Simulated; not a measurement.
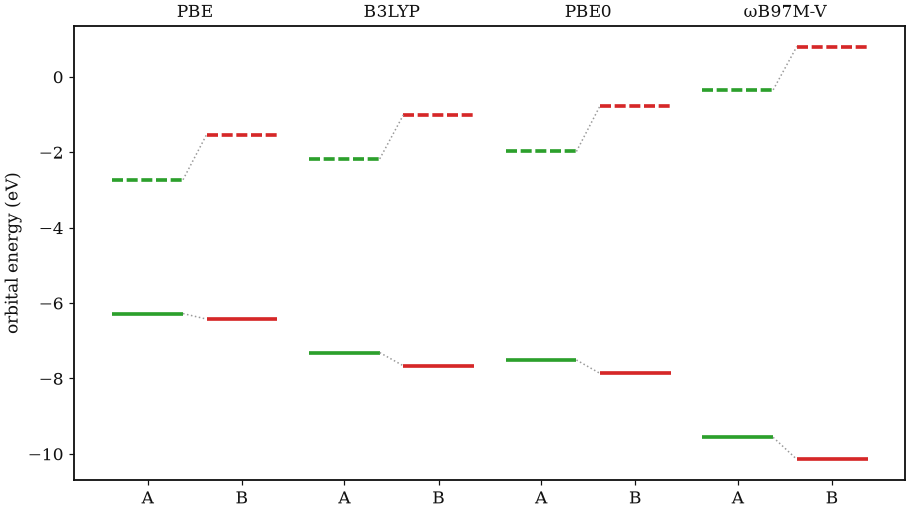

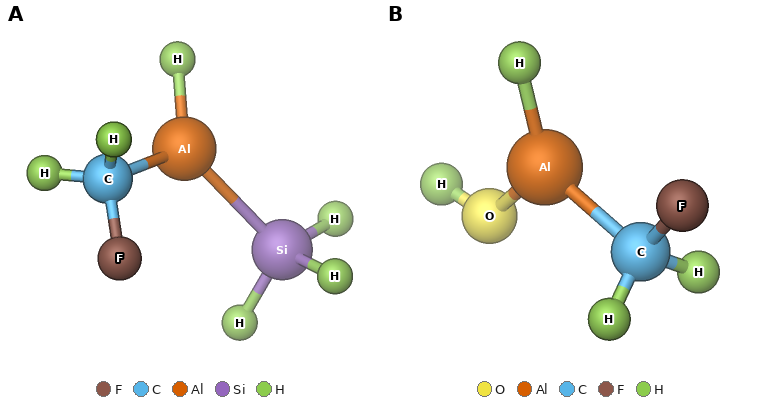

One change: A, CH₆AlFSi (SMILES F[CH2][AlH][SiH3]), becomes B, CH₄AlFO (SMILES [OH][AlH][CH2]F). SiH₃ on Al is replaced by OH. HOMO (solid) and LUMO (dashed) computed in def2-TZVPP at PBE0-D4/def2-TZVP geometries, both minima by their frequencies, gas phase. Empty levels above zero depend strongly on the basis.

What does the change do to HOMO and LUMO?

PBE: the HOMO falls by 0.15 eV, the LUMO rises by 1.20 eV, and the separation goes from 3.55 to 4.89 eV. B3LYP: the HOMO falls by 0.35 eV, the LUMO rises by 1.16 eV, and the separation goes from 5.14 to 6.65 eV. PBE0: the HOMO falls by 0.36 eV, the LUMO rises by 1.21 eV, and the separation goes from 5.53 to 7.10 eV. ωB97M-V: the HOMO falls by 0.58 eV, the LUMO rises by 1.15 eV, and the separation goes from 9.22 to 10.95 eV.

Do the functionals agree on the effect?

They agree on the direction for both levels; the HOMO shift lies between −0.58 and −0.15 eV and the LUMO shift between 1.15 and 1.21 eV, while the separations themselves differ by up to 6.1 eV between functionals.

Note: one conformer of each flexible molecule.
